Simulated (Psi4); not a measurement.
## Field calculation of SiH4S

SiH4S, SMILES [SiH3]S, computed with revM06-L/cc-pCVTZ, RKS, in an applied electric field (Psi4 1.11).

The geometry comes from this level: PBE0-D4/def2-TZVP.

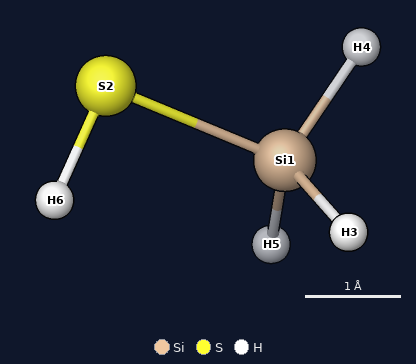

The structure (ball-and-stick view, seen at a tilt; atoms are numbered from 1 in the order of the input).

Input file (job.in):
```
memory 1600 MB

molecule {
  0 1
  Si
  S 1 2.137184
  H 1 1.484975 2 111.62558
  H 1 1.482135 3 109.95689 2 115.92603
  H 1 1.484933 4 109.9684 3 -119.76762
  H 2 1.343672 1 94.74753 4 179.90006
  symmetry c1
  no_reorient
  no_com
}

set {
  scf_type       df
  perturb_h      true
  perturb_with   dipole
  perturb_dipole [-0.005, 0.0, 0.0]
}

e_tot, wfn = energy('revm06-l/cc-pCVTZ', return_wfn=True)
```

Hardware: 1 thread of Intel Xeon @ 2.60GHz (Ice Lake), 24 GiB of memory available, shared host.

Launched with:
```bash
psi4 job.in job.out -n 1
```

The program's output:
```
Psi4 1.11 release

   => Loading Basis Set <=

    Name: CC-PCVTZ
    Role: ORBITAL
    Keyword: BASIS

         ---------------------------------------------------------
                                   SCF
                              RKS Reference
                        1 Threads,   1525 MiB Core
         ---------------------------------------------------------

  ==> Geometry <==

    Molecular point group: c1
    Full point group: C1

    Geometry (in Angstrom), charge = 0, multiplicity = 1:

       Center              X                  Y                   Z               Mass
    ------------   -----------------  -----------------  -----------------  -----------------
         SI          -0.017175292984    -0.009479861274    -1.080189045950    27.976926534650
         S           -0.017175292984    -0.009479861274     1.056994954050    31.972071174400
         H           -0.017175292984     1.370970780946    -1.627461167493     1.007825032230
         H           -1.270101740361    -0.704219052142    -1.459974422656     1.007825032230
         H            1.153890102445    -0.740687584405    -1.626967904129     1.007825032230
         H            1.155034108556     0.637831535549     1.168204297489     1.007825032230

  Running in c1 symmetry.

  Rotational constants: A =      2.20016  B =      0.21021  C =      0.20563 [cm^-1]
  Rotational constants: A =  65959.10199  B =   6301.99948  C =   6164.71284 [MHz]
  Nuclear repulsion =   89.233845482516983

  Charge       = 0
  Multiplicity = 1
  Electrons    = 34
  Nalpha       = 17
  Nbeta        = 17

  ==> Algorithm <==

  SCF Algorithm Type is DF.
  DIIS enabled.
  MOM disabled.
  Fractional occupation disabled.
  Guess Type is SAD.
  Energy threshold   = 1.00e-06
  Density threshold  = 1.00e-06
  Integral threshold = 1.00e-12

  ==> Primary Basis <==

  Basis Set: CC-PCVTZ
    Blend: CC-PCVTZ
    Number of shells: 62
    Number of basis functions: 174
    Number of Cartesian functions: 198
    Spherical Harmonics?: true
    Max angular momentum: 3

  ==> DFT Potential <==

   => LibXC <=

    Version 7.1.2

   => Composite Functional: REVM06-L <=

    Deriv               =              1
    GGA                 =           TRUE
    Meta                =           TRUE

    Exchange Hybrid     =          FALSE
    MP2 Hybrid          =          FALSE

   => Exchange Functionals <=

    1.0000   XC_MGGA_X_REVM06_L

   => Correlation Functionals <=

    1.0000   XC_MGGA_C_REVM06_L

   => LibXC Density Thresholds  <==

    XC_MGGA_C_REVM06_L:  1.00E-12
    XC_MGGA_X_REVM06_L:  1.00E-15

   => Molecular Quadrature <=

    Radial Scheme          =       TREUTLER
    Pruning Scheme         =           NONE
    Nuclear Scheme         =       TREUTLER

    Blocking Scheme        =         OCTREE
    BS radius alpha        =              1
    Pruning alpha          =              1
    Radial Points          =             75
    Spherical Points       =            302
    Total Points           =         130121
    Total Blocks           =           1029
    Max Points             =            256
    Max Functions          =            174
    Weights Tolerance      =       1.00E-15

   => Loading Basis Set <=

    Name: (CC-PCVTZ AUX)
    Role: JKFIT
    Keyword: DF_BASIS_SCF

  ==> Integral Setup <==

  DFHelper Memory: AOs need 0.077 GiB; user supplied 0.077 GiB.
  SCF_SUBTYPE=INCORE selected. In-core MEM_DF algorithm will be used.
  Using in-core AOs.

  ==> MemDFJK: Density-Fitted J/K Matrices <==

    J tasked:                   Yes
    K tasked:                    No
    wK tasked:                   No
    Memory [MiB]:                78
    Algorithm:                 Core
    Schwarz Cutoff:           1E-12
    Mask sparsity (%):       5.7273
    Fitting Condition:        1E-10

   => Auxiliary Basis Set <=

  Basis Set: (CC-PCVTZ AUX)
    Blend: DEF2-UNIVERSAL-JKFIT
    Number of shells: 100
    Number of basis functions: 328
    Number of Cartesian functions: 390
    Spherical Harmonics?: true
    Max angular momentum: 4

  Cached 50.0% of DFT collocation blocks in 0.576 [GiB].

  Perturbing V by -0.005000 mu(x).
  Minimum eigenvalue in the overlap matrix is 1.3563792514E-03.
  Reciprocal condition number of the overlap matrix is 2.4808127581E-04.
    Using symmetric orthogonalization.

  ==> Pre-Iterations <==

  SCF Guess: Superposition of Atomic Densities via on-the-fly atomic UHF (no occupation information).

   -------------------------
    Irrep   Nso     Nmo
   -------------------------
     A        174     174
   -------------------------
    Total     174     174
   -------------------------

  ==> Iterations <==

                           Total Energy        Delta E     RMS |[F,P]|

   @DF-RKS iter SAD:  -689.76036346191881   -6.89760e+02   0.00000e+00
   @DF-RKS iter   1:  -690.05585531276188   -2.95492e-01   2.86966e-03 DIIS/ADIIS
   @DF-RKS iter   2:  -690.07557784484766   -1.97225e-02   2.13657e-03 DIIS/ADIIS
   @DF-RKS iter   3:  -690.12085569914393   -4.52779e-02   3.45584e-04 DIIS/ADIIS
   @DF-RKS iter   4:  -690.12270135801816   -1.84566e-03   6.72911e-05 DIIS
   @DF-RKS iter   5:  -690.12275308796245   -5.17299e-05   2.26878e-05 DIIS
   @DF-RKS iter   6:  -690.12276171265842   -8.62470e-06   6.91250e-06 DIIS
   @DF-RKS iter   7:  -690.12276242493419   -7.12276e-07   1.74009e-06 DIIS
   @DF-RKS iter   8:  -690.12276245604266   -3.11085e-08   7.18490e-07 DIIS
  Energy and wave function converged.

  ==> Post-Iterations <==

   Electrons on quadrature grid:
      Ntotal   =   34.0000035204 ; deviation = 3.520e-06

    Orbital Energies [Eh]
    ---------------------

    Doubly Occupied:

       1A    -88.720508     2A    -66.026242     3A     -7.955701
       4A     -5.832968     5A     -5.829453     6A     -5.824342
       7A     -5.328371     8A     -3.608493     9A     -3.607237
      10A     -3.606745    11A     -0.730949    12A     -0.521013
      13A     -0.403706    14A     -0.346888    15A     -0.342223
      16A     -0.318492    17A     -0.248785

    Virtual:

      18A      0.013355    19A      0.016532    20A      0.047976
      21A      0.053823    22A      0.072704    23A      0.175068
      24A      0.185626    25A      0.208439    26A      0.238990
      27A      0.252637    28A      0.254272    29A      0.286357
      30A      0.302915    31A      0.315393    32A      0.342731
      33A      0.383585    34A      0.411031    35A      0.417052
      36A      0.451620    37A      0.505784    38A      0.512974
      39A      0.535883    40A      0.582297    41A      0.633006
      42A      0.646659    43A      0.698639    44A      0.715930
      45A      0.828648    46A      0.841622    47A      0.888127
      48A      0.924807    49A      0.935009    50A      0.972467
      51A      0.973512    52A      1.043260    53A      1.047450
      54A      1.065989    55A      1.176922    56A      1.214878
      57A      1.256668    58A      1.294763    59A      1.337723
      60A      1.430272    61A      1.436375    62A      1.474461
      63A      1.474940    64A      1.507628    65A      1.510967
      66A      1.547715    67A      1.611108    68A      1.652077
      69A      1.657542    70A      1.695147    71A      1.725764
      72A      1.742618    73A      1.814302    74A      1.936578
      75A      1.961491    76A      2.002388    77A      2.044177
      78A      2.062170    79A      2.123163    80A      2.182280
      81A      2.248964    82A      2.274009    83A      2.343966
      84A      2.354992    85A      2.380071    86A      2.556027
      87A      2.739971    88A      2.932928    89A      2.966480
      90A      3.006438    91A      3.071707    92A      3.298189
      93A      3.576628    94A      3.669765    95A      3.673613
      96A      3.707943    97A      3.728372    98A      3.730651
      99A      3.760372   100A      3.784842   101A      3.819187
     102A      3.857398   103A      3.925360   104A      3.984107
     105A      3.997851   106A      4.012876   107A      4.016513
     108A      4.074804   109A      4.118269   110A      4.170364
     111A      4.184006   112A      4.512883   113A      4.543024
     114A      4.553387   115A      4.579816   116A      4.587947
     117A      4.636476   118A      4.653758   119A      4.733456
     120A      4.768885   121A      5.101100   122A      5.107567
     123A      5.138551   124A      5.248121   125A      5.976240
     126A      6.000813   127A      6.343473   128A      6.725675
     129A      6.730274   130A      8.247859   131A      8.262842
     132A      8.285321   133A      8.313147   134A      8.824196
     135A      9.511475   136A     10.245856   137A     10.256541
     138A     10.291412   139A     10.556757   140A     10.867370
     141A     10.969217   142A     14.613678   143A     22.526840
     144A     22.527778   145A     22.528541   146A     22.529061
     147A     22.529349   148A     22.530324   149A     22.539535
     150A     27.461341   151A     27.469906   152A     27.655858
     153A     27.790834   154A     27.794114   155A     31.311020
     156A     31.313592   157A     31.317260   158A     31.317351
     159A     31.319789   160A     31.326051   161A     31.333271
     162A     38.871700   163A     38.886473   164A     38.899741
     165A     38.910327   166A     39.126785   167A     39.553795
     168A     39.582148   169A     39.677566   170A     46.258469
     171A     46.559163   172A     46.663534   173A     56.433253
     174A     85.079528

    Final Occupation by Irrep:
              A
    DOCC [    17 ]
    NA   [    17 ]
    NB   [    17 ]

  @DF-RKS Final Energy:  -690.12276245604266

   => Energetics <=

    Nuclear Repulsion Energy =             89.2338454825169833
    One-Electron Energy =               -1131.0116156090493860
    Two-Electron Energy =                 399.7585322670000778
    DFT Exchange-Correlation Energy =     -48.1035245965102405
    Empirical Dispersion Energy =           0.0000000000000000
    VV10 Nonlocal Energy =                  0.0000000000000000
    Total Energy =                       -690.1227624560426648

Computation Completed

Properties will be evaluated at   0.000000,   0.000000,   0.000000 [a0]

Properties computed using the SCF density matrix

 Multipole Moments:

 ------------------------------------------------------------------------------------
     Multipole            Electronic (a.u.)      Nuclear  (a.u.)        Total (a.u.)
 ------------------------------------------------------------------------------------

 L = 1.  Multiply by 2.5417464519 to convert [e a0] to [Debye]
 Dipole X            :         -0.4782323            0.9569354            0.4787031
 Dipole Y            :         -0.3691570            0.5281782            0.1590212
 Dipole Z            :          3.1503796           -3.3201100           -0.1697305
 Magnitude           :                                                    0.5322150

 ------------------------------------------------------------------------------------

	total time  =         18 seconds =       0.30 minutes

    Psi4 run time: 0:00:18.21
```

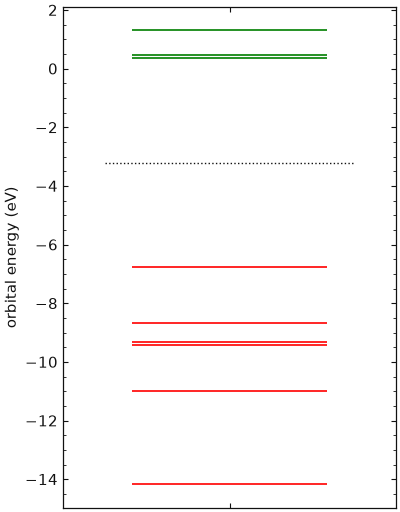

Orbital energies near the frontier; the dotted line parts filled from empty levels, and levels within 0.02 eV of each other stand side by side. Highest filled −6.77 eV, lowest empty 0.36 eV, 7.13 eV apart.

Results in brief:

- outcome: converged
- total energy: −690.122762 hartree
- basis functions: 174
- HOMO: −6.77 eV
- LUMO: 0.36 eV
- dipole moment: 1.35 D
- wall time: 20 s
- peak memory: 0.96 GiB
